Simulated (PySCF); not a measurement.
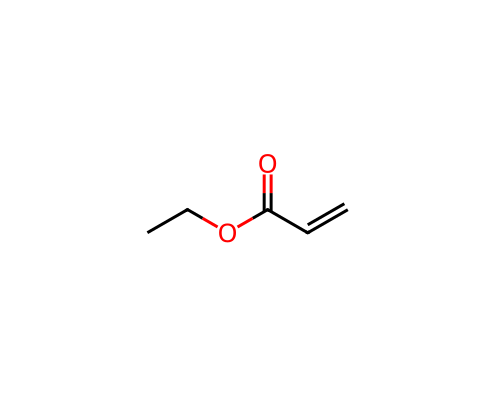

Structural formula above. The geometry was computed by an optimisation with PBE0-D3(BJ)/def2-TZVP. No frequency run is at hand to confirm it as a minimum.

Describe the 3D structure.

The molecule is C₅H₈O₂. As SMILES it reads `C=CC(=O)OCC`. It has no ring. Among its groups: ester, alkene. Coordination: 3 C trigonal planar; 1 O bent; 2 C tetrahedral.

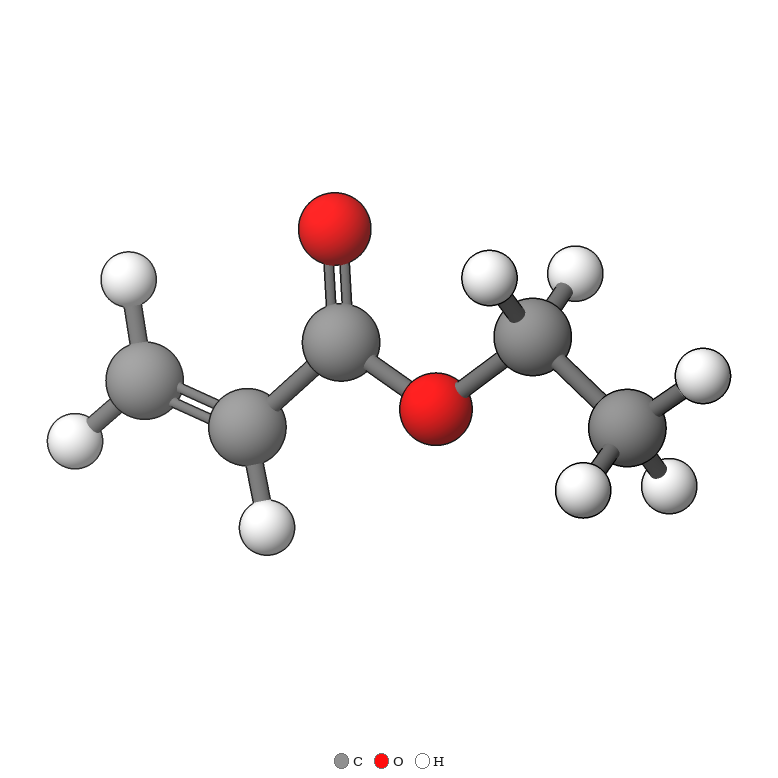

Timing: the PBE0-D3(BJ)/def2-TZVP geometry optimisation behind this (15 atoms in its input) took 4 min on one thread of Arm Neoverse V1, with a peak memory of 1.3 GiB. The host was shared, so the time is rough.
